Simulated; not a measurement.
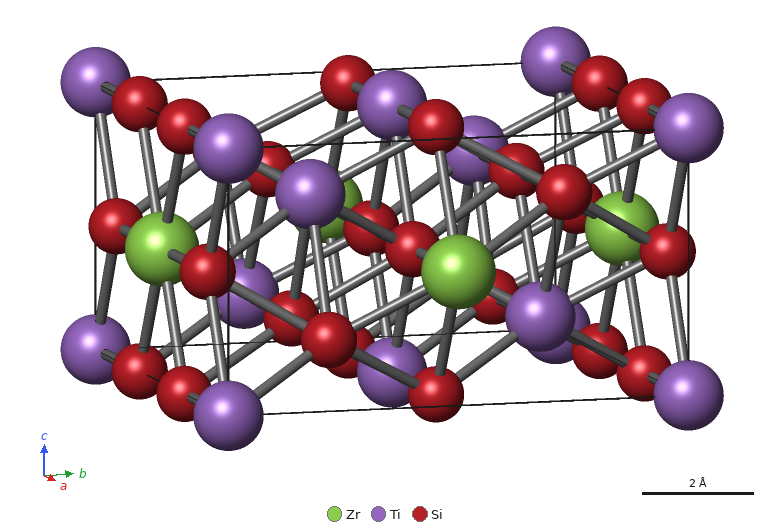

The image is a ball-and-stick drawing of a crystal, viewed slightly off an axis. One conventional unit cell is framed, with atoms on its boundary repeated.

ZrTi3Si8, space group C222 (No. 21), a = 8.393 Å, b = 8.679 Å, c = 4.886 Å, α = 90.00°, β = 90.00°, γ = 90.00°. Origin of the cell: a structure type filled with these elements by a generator (whether the compound takes this form wasn't checked). Earlier steps of the study may have refined or changed the cell and positions. A calculation with the program used it as input.

This one geometry was computed with an electronic-structure code (DFT, plane waves, PAW) at three levels of theory: r2SCAN, PBE and LDA.

Which level gives the highest pressure at this volume, and what does that say about its equilibrium volume?

Answer. Highest: PBE (0.0 GPa), which points to the largest equilibrium volume. Lowest, with the smallest volume: LDA (-6.6 GPa). Levels within 0.5 GPa of each other can't be told apart.

How does the band gap change with the level of theory?

Answer. All levels give a metal.

Collect the results in a table.

Answer.
| level | cutoff (eV) | k-mesh of the run's cell | gap (eV) | pressure (GPa) |
| --- | --- | --- | --- | --- |
| r2SCAN | 500 | 6×6×8 | metal | -1.8 |
| PBE | 420 | 6×6×8 | metal | 0.0 |
| LDA | 420 | 6×6×8 | metal | -6.6 |

Gaps are taken on the k-mesh, the band path or extra points of each run.

Wall time of the runs with 12 atoms in the input: PBE single point, 33 s; LDA single point, 34 s; r2SCAN single point, 60 s. They ran on 4 threads of AMD EPYC 9R45 (Zen 5). Launch command: `dft run input.yaml --threads 4 --pin off --max-ram 8192MiB --backend cpu --events-out ev --progress --plain --runs-dir out`. Each time covers all that its run computed. The hosts were shared, and the program was a development build.
